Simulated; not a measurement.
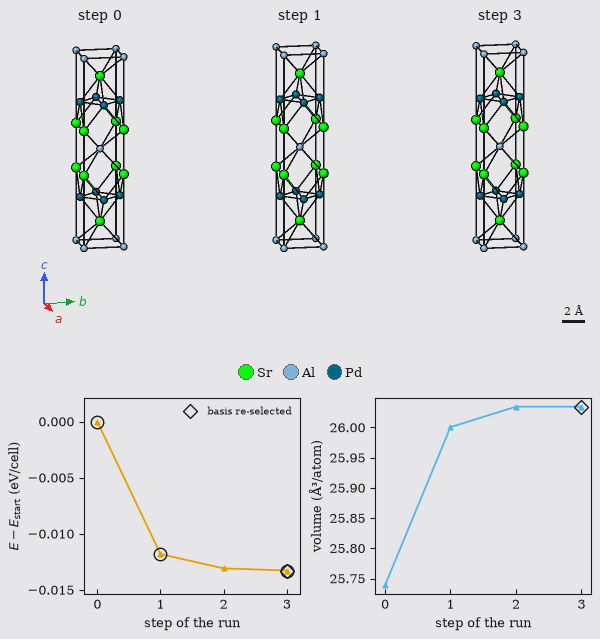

Frames of a relaxation of a crystal of Sr2AlPd2 (built on the ThCr2Si2 type), marked on the history of the run. Style: ball-and-stick. Shown: the conventional cell (2 times the calculation's cell), slightly off an axis. Lengths and directions refer to the drawn axes.

Case: ThCr2Si2 type (I4/mmm, No. 139).

The calculation used DFT PBEsol, scalar-relativistic, plane waves, PAW. Settings: plane-wave cutoff 420 eV; k-point mesh 14 × 14 × 14; occupations gaussian; smearing width 0.1 eV; no spin polarisation; cell and atoms relaxed; force threshold 0.01 eV/Å; at most 80 steps.

Q: Describe the path.

A: The largest moves relative to the cell, 0.037 Å, are those of Sr atoms. Pd and Al stay in place. Cell: a = b 3.776 → 3.754 Å (−0.6 %), c 18.048 → 18.477 Å (+2.4 %). Volume +1.1 %. Some distances before and after: Al–Sr 3.408 → 3.450 Å, Pd–Pd 2.670 → 2.654 Å, Pd–Sr 3.050 → 3.058 Å. The space group stays I4/mmm (No. 139). Over 2 accepted moves (3 points after the start) the energy falls by 13.3 meV per cell of the calculation. The largest force component goes from 0.09 to 0.0079 eV/Å. Pressure: 0.26 GPa at the start and −0.01 GPa at the end. At 1 point the geometry stayed and the basis and grid were re-selected for the new cell (energy shift of 0.2 meV per cell of the calculation at most each time). The run took 4.6 min on 1 thread of Arm Neoverse V1, on a shared host, peak memory 0.96 GiB. Energy changes below include the shifts from bases selected anew. From step 0 to 1: Sr atoms move most (0.04 Å), volume +1.0 %, energy −11.8 meV per cell of the calculation. From step 1 to 3: volume +0.1 %, energy −1.5 meV per cell of the calculation.

| step | E − E(0), meV/atom | largest force component, eV/Å | pressure, GPa | volume, Å³/atom | note |
| --- | --- | --- | --- | --- | --- |
| 0 | 0.00 | 0.0899 | 0.26 | 25.739 |  |
| 1 | -2.36 | 0.0406 | 0.06 | 26.001 |  |
| 2 | -2.62 | 0.0081 | -0.01 | 26.034 |  |
| 3 | -2.65 | 0.0079 | -0.01 | 26.034 | same geometry, new basis |
